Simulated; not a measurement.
# Calculations on SiN3H7

### Relaxation

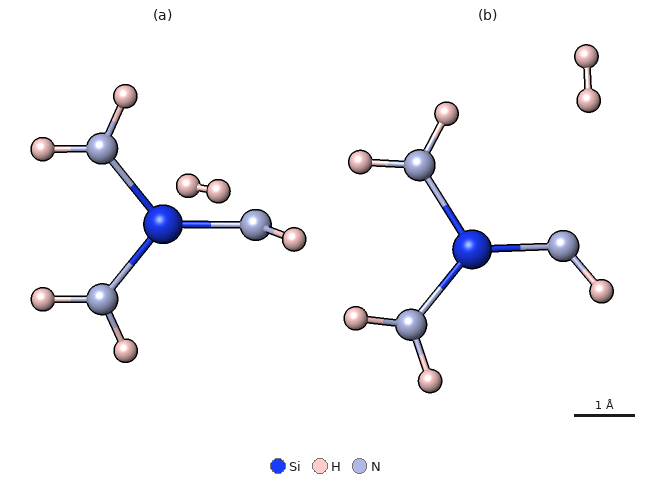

The structure of SiN$_{3}$H$_{7}$ (started from a transition state, displaced along its imaginary mode) before (left) and after (right) a relaxation, at one scale.

A ball-and-stick model, seen at a tilt.

Theory: RKS PBE0-D4/def2-TZVP. (force threshold 0.005 eV/Å; at most 200 steps)

**Summarise the run.**

After 52 accepted moves (55 points after the start) the energy has fallen by 134.2 kJ/mol. Largest force component: 8.7 eV/Å at the start, 0.0029 eV/Å at the end. The line search rejected the trial steps at points 11, 17, 24 of the run, counted from 0. The largest move after the best rigid fit is that of an H atom, 2.65 Å. Largest moves by element: H 2.65 Å, N 0.86 Å, Si 0.53 Å. Among the contacts that change: H–Si 2.043 → 3.895 Å, H–Si 1.954 → 3.294 Å, H–H 0.583 → 0.752 Å, H–N 0.986 → 1.006 Å. Bond angles that change, for instance: N–Si–N 127.4° → 119.0°, Si–N–H 132.8° → 125.8°, N–Si–N 127.4° → 132.6°. Among other motions, groups turn about N–Si by about 80°.

### Relaxation

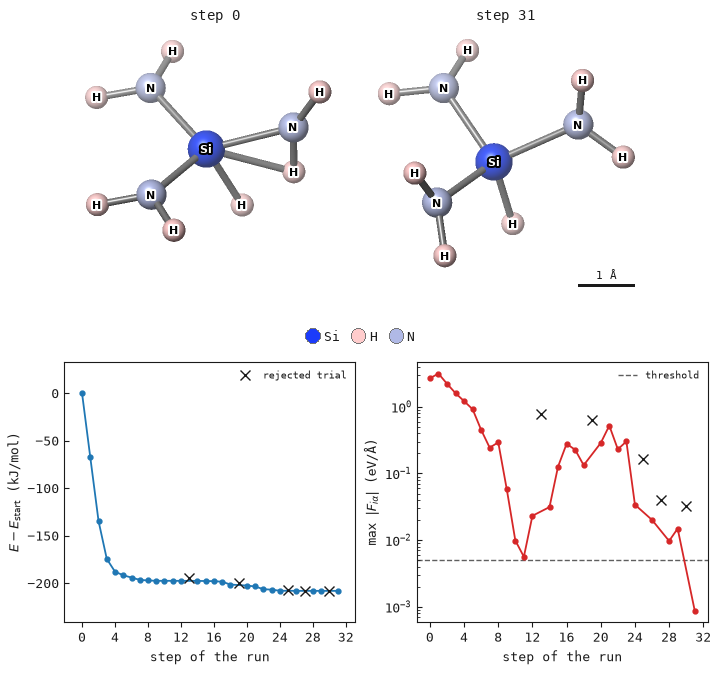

First and last geometry of a relaxation of SiN3H7 (started from a transition state, displaced along its imaginary mode), with the history of the run. The picture is a ball-and-stick view, seen from a free direction.

All numbers below come from RKS PBE0-D4/def2-TZVP.

Input
```yaml
crystal:
  periodic: [false, false, false]
  atoms:
    - {symbol: Si, position_ang: [0.042656, -0.053579, -0.116207]}
    - {symbol: H, position_ang: [0.302335, -1.420779, -0.855530]}
    - {symbol: N, position_ang: [0.590840, 0.638965, -1.529773]}
    - {symbol: H, position_ang: [0.616388, -0.487094, -1.643201]}
    - {symbol: N, position_ang: [0.960938, 0.031160, 1.318962]}
    - {symbol: N, position_ang: [-1.593537, 0.071417, 0.350392]}
    - {symbol: H, position_ang: [0.742920, 1.588660, -1.887116]}
    - {symbol: H, position_ang: [1.962462, 0.062358, 1.271044]}
    - {symbol: H, position_ang: [0.625389, -0.305680, 2.205549]}
    - {symbol: H, position_ang: [-1.939830, -0.263674, 1.233014]}
    - {symbol: H, position_ang: [-2.310562, 0.138246, -0.347234]}
basis:
  gaussian: {orbitals: def2-TZVP}
hamiltonian: {xc: pbe0, dispersion: d4}
relax: {f_tol: 0.005, max_steps: 200}
```

Command:
```bash
dft run in.yaml --threads 4 --pin off --events-out ev --progress --plain --max-ram 9574MiB
```

**Read the history and describe the run.**

It converged. Over 26 accepted moves (31 points after the start) the energy falls by 208.0 kJ/mol. The largest force component goes from 2.7 to 0.00088 eV/Å. The line search rejected the trial steps at points 13, 19, 25, 27, 30 of the run, counted from 0. H9 moves most after the best rigid fit: 1.06 Å. Largest moves by element: H 1.06 Å, Si 0.32 Å, N 0.24 Å. Near-neighbour distances that change, for instance: Si1–H4 1.688 → 2.386 Å, N3–H4 1.132 → 1.006 Å, Si1–H2 1.576 → 1.491 Å, Si1–N3 1.667 → 1.716 Å. Among the angles between lasting bonds that change: Si1–N3–H4 71.3° → 120.2°, H4–N3–H7 151.9° → 111.5°, H2–Si1–N3 84.7° → 103.6°.

### Reaction

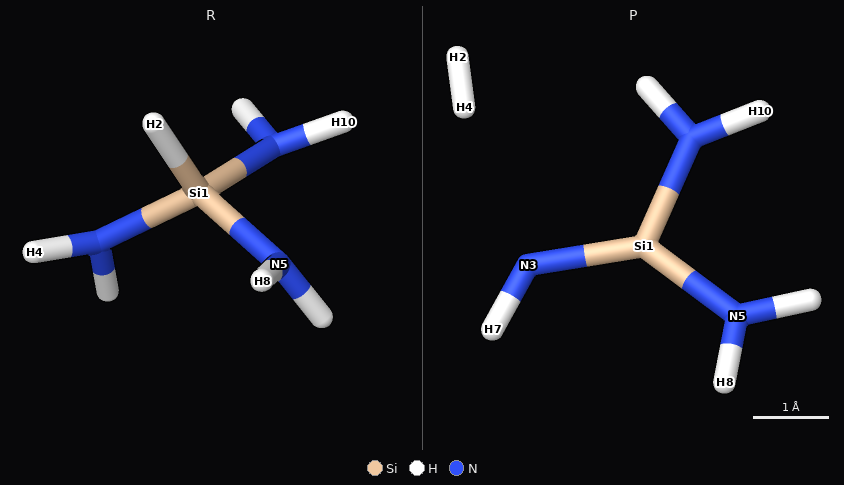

Reactant (R) and product (P) of one elementary step of SiN₃H₇. A stick model, seen from a free direction.

Stationary points at PBE0-D4/def2-TZVP, single-point energies with CCSD(T)/CBS (def2-TZVPP where no basis is named). The energies are electronic, without zero-point or thermal terms, and both ends are the minima reached downhill from the saddle, with any fragments still in contact. CCSD(T)/CBS stands for a frozen-core estimate: MP2 correlation extrapolated from def2-TZVPP and def2-QZVPP, CCSD(T) minus MP2 from the smaller set.

R:
```xyz
11

Si    0.0392   -0.3775   -0.1015
H     0.3086   -1.7876   -0.5036
N     0.3932    0.5204   -1.5201
H     1.1186    0.2120   -2.1458
N     0.9168   -0.2010    1.3621
N    -1.5493    0.1077    0.3086
H     0.2841    1.5215   -1.5450
H     1.7813   -0.6985    1.4965
H     0.9046    0.6649    1.8767
H    -1.9538   -0.1809    1.1835
H    -2.2432    0.2190   -0.4114
```

P:
```xyz
11

Si    0.3910    0.1944    0.2940
H    -1.4387   -0.8668   -2.9761
N     1.0098    0.3190   -1.1584
H    -0.8124   -0.5810   -2.6730
N     0.9878    0.5772    1.8258
N    -1.1542   -0.4409    0.4699
H     1.8778    0.7710   -1.3915
H     1.9189    0.9325    1.9551
H     0.4401    0.5851    2.6688
H    -1.5468   -0.7734    1.3316
H    -1.6733   -0.7171   -0.3463
```

**Predict the saddle point between them and the barrier.**

Counted by bonded pieces, R holds SiH₇N₃ and P holds H₂ + SiH₅N₃. From R over the saddle to P, a bond forms: H2–H4 (2.71 → 0.92 → 0.75 Å). Bonds break: Si1–H2 (1.49 → 1.81 → 3.89 Å), N3–H4 (1.01 → 1.50 → 2.53 Å). The saddle has one imaginary mode, 1086i cm⁻¹. With CCSD(T)/CBS the barrier is 293.3 kJ/mol from R and 84.3 kJ/mol from P, and P lies 209.0 kJ/mol above R.

Saddle geometry:

```xyz
11

Si    0.0440    0.1352   -0.1106
H     0.3363   -1.4394   -0.9525
N     0.5847    0.7342   -1.5106
H     0.5687   -0.7622   -1.5336
N     0.9580    0.0032    1.3019
N    -1.5800    0.0454    0.3399
H     0.7408    1.6591   -1.8734
H     1.9608    0.0612    1.2641
H     0.6139   -0.3048    2.1950
H    -1.9233   -0.2668    1.2318
H    -2.3039    0.1348   -0.3522
```

The saddle point in the same view, with dashed sticks for the bonds that form or break:

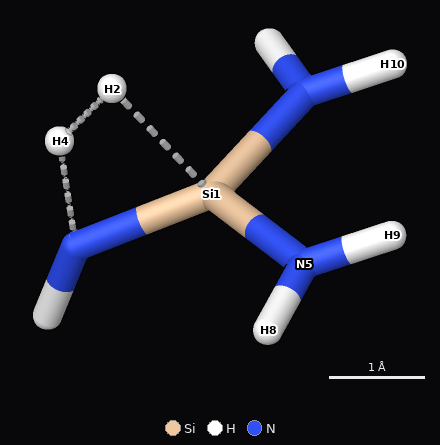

Wall-clock times with 11 atoms in the input, where recorded: PBE0-D4/def2-TZVP (2 runs), 55 to 94 s each; PBE0-D4/def2-TZVP vibrational analysis (3 runs), 75 to 81 s each. They ran on 4 threads of Arm Neoverse V2. This isn't a like-for-like benchmark. The hosts were shared with other jobs. The program was a development build.
